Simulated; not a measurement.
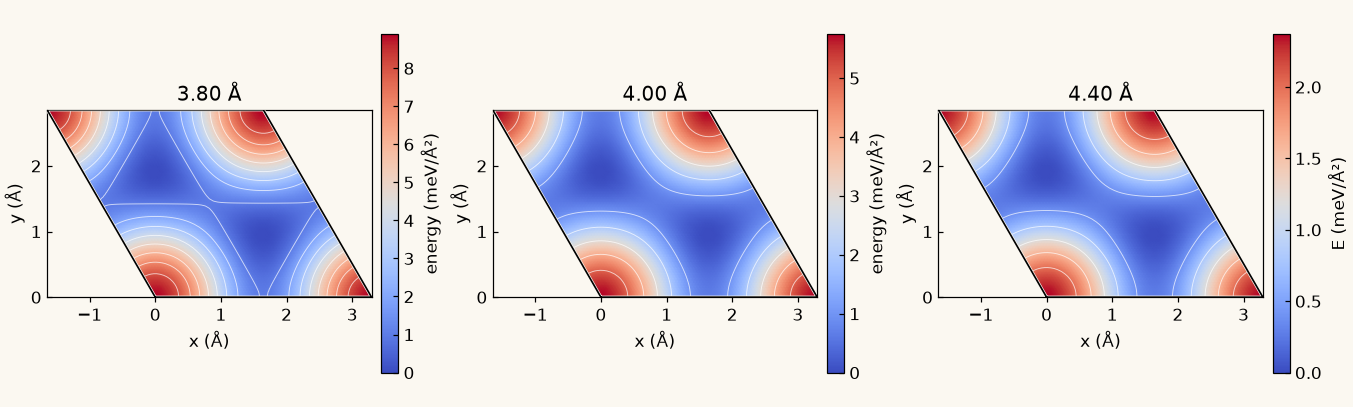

Three maps of one series, each from its own lowest grid point and on its own colour scale; the layer distance changes from map to map. A bilayer of two MgO sheets of the honeycomb type (4 atoms in the cell). The upper layer of a bilayer is slid over the lower one; relaxed at each slide: nothing; the origin of the map has Mg3 above Mg1. Places are given modulo a cell vector. The map is drawn in real space over the plane of the slide. The scan uses a 6 × 6 grid. Energies are in meV/Å², from the lowest grid point. At a held distance the lowest stacking need not be the one that binds best once the distance relaxes. Level of theory: DFT PBE+D3(BJ), scalar-relativistic, plane waves, PAW. Settings: cutoff 420 eV, k-mesh 9×9×1, gaussian smearing 0.05 eV, no spin polarisation.

The picture shows a smooth colour map with a few white contour lines, the outline of one cell of the plane. Between grid points the surface is interpolated.

The span runs from the lowest to the highest grid point; passes are read from the interpolated surfaces.

| layer distance | lowest grid point | span (meV/Å²) | easiest pass (meV/Å²) |
| --- | --- | --- | --- |
| 3.80 Å | Mg above O, O above a hollow | 8.9 | 0.97 |
| 4.00 Å | Mg above O, O above a hollow | 5.7 | 0.64 |
| 4.40 Å | Mg above O, O above a hollow | 2.4 | 0.26 |

### One more map of the series was computed, for the layer distance 4.20 Å. What do you expect for it?

A straight line of ln(span) against the layer distance through the 3 maps has the slope −2.2 per Å (a decay length of 0.45 Å) and gives 3.68 meV/Å² at 4.20 Å. The computed span is 3.7 meV/Å², above the fit by 0 %. The lowest grid point is Mg above O, O above a hollow, as for 3.80 Å, 4.00 Å and 4.40 Å. The easiest pass out of the lowest well is about 0.41 meV/Å².

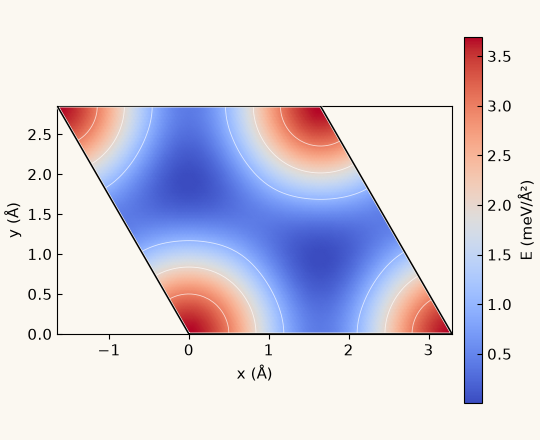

The map for 4.20 Å.

PAW datasets: the set soft_1.

Cost: 4 timed runs behind this (inputs of 4 atoms) needed 33 to 71 s of wall time each, on one thread of Arm Neoverse V1 or Intel Xeon 6975P-C (Granite Rapids). Launch command: `dft run input.yaml --threads 1 --pin off --max-ram 3072MiB --backend cpu --events-out ev --progress --plain --runs-dir out`. The hosts were shared, so the times are rough. The program was a development build.
